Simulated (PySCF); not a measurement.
## Electronic structure of C7H12AlCl in real space

```tsv
atom	x (Å)	y (Å)	z (Å)
C	-0.5478	-1.7352	-0.4345
C	-1.1779	-0.4791	-0.3949
C	-2.6441	-0.4119	-0.0849
C	-0.5146	0.7494	-0.4652
C	0.8410	0.9601	-0.3158
C	1.3113	2.3517	-0.0181
C	1.8245	-0.0772	-0.2586
Al	0.9092	-1.3832	1.1290
Cl	1.9614	-3.0507	1.6307
H	0.1981	-1.9043	-1.2096
H	-1.2224	-2.5827	-0.3545
H	-3.1606	0.1451	-0.8662
H	-2.8075	0.1112	0.8568
H	-3.0849	-1.4023	-0.0124
H	-1.1480	1.6279	-0.4617
H	1.7958	2.3696	0.9576
H	2.0490	2.6649	-0.7568
H	0.4936	3.0679	-0.0127
H	1.8590	-0.7434	-1.1234
H	2.8242	0.3107	-0.0679
H	0.2318	-0.5718	2.2625
```

Geometry: GFN2-xTB.

All numbers below come from PySCF 2.14.0, PBE0/pcSseg-1, SCF density, gas phase, non-relativistic.

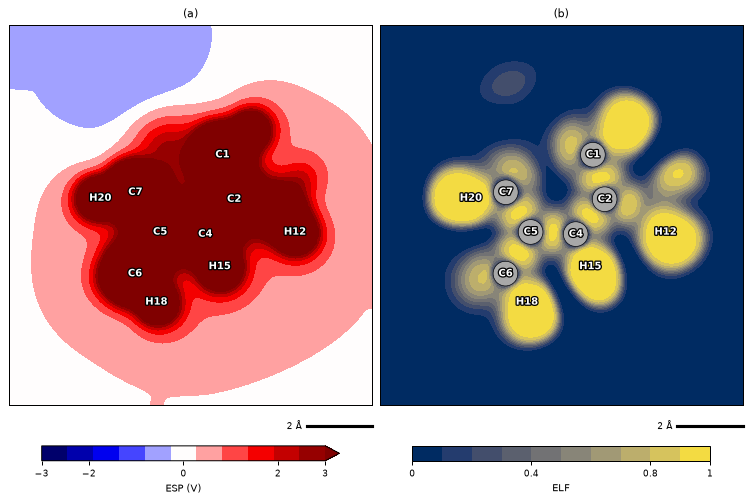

Figure 1. (a) molecular electrostatic potential; (b) electron localisation function on the plane of atoms C4, C5 and C7. Grey discs cover the atomic cores in the ELF map.

Interpret the plot.

- Atoms in the plane: C and H.
- C–C (1.38 Å): the ELF peaks at about 0.95 between the atoms: a covalent bond.
- C–H (1.08 Å): the ELF climbs to about 1 towards the hydrogen, as it does in any bond to H (an ordinary covalent bond to hydrogen).
- C–C (1.43 Å): the ELF peaks at about 0.95 between the atoms (a covalent bond).
- C–C (1.50 Å): the ELF peaks at about 0.95 between the atoms, as expected for a shared electron pair.
- In this plane, outside the dense part of the molecule, the potential is most negative (−0.8 V) near Cl9, which lies off the plane.

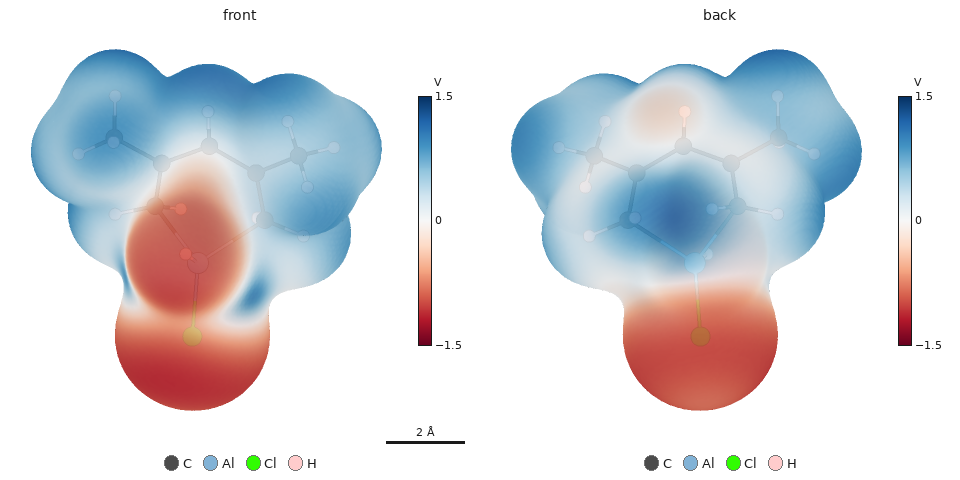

Figure 2. The molecular electrostatic potential painted on the density surface at 0.002 e/bohr³, seen from the front and from behind; the colour scale runs from red (negative) to blue (positive).

Which sites attract a positive test charge, and which a negative one?

A positive charge is drawn to the negative regions and a negative charge to the positive ones. The most negative region (about −1.1 V) lies over Cl9, the most positive (about +1.1 V) over H10, H12, H15 and H19.

How polar is the molecule by this calculation?

Its dipole moment is 4.72 D.

The PBE0/pcSseg-1 NMR shielding run behind this (21 atoms in its input) took 1.9 min on one thread of Arm Neoverse N1, with a peak memory of 1 GiB. The host was shared with other jobs, which can slow a run.
